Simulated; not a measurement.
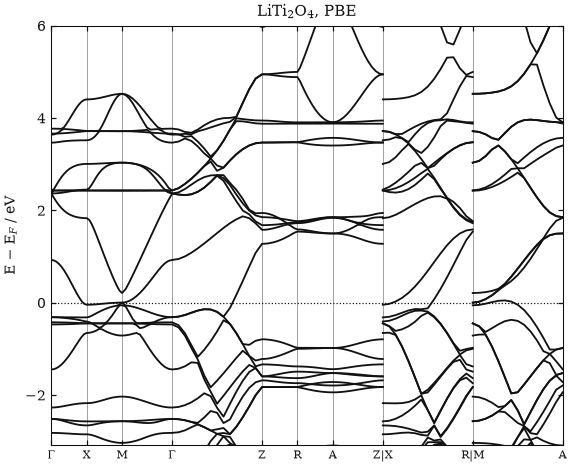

Band structure of LiTi₂O₄, space group P4/mmm (No. 123), 7 atoms in the cell. Level of theory: DFT PBE, scalar-relativistic, plane waves, PAW, no spin polarisation, 6×6×14 k mesh, 420 eV cutoff. Energies are counted from the Fermi level.

A metal: bands cross the Fermi level along this path. At R the nearest levels lie 0.98 eV below and 1.54 eV above the Fermi level.

The structure is an invented one, so it need not be a known or stable phase. The electron count is odd and the run has no spin polarisation, so a magnetic state may lie lower.

The PBE single point behind this (7 atoms in its input) took 2.4 min (wall time) on one thread of Intel Xeon Platinum 8488C (Sapphire Rapids), with a peak memory of 0.86 GiB. The host was shared, and the program was a development build.
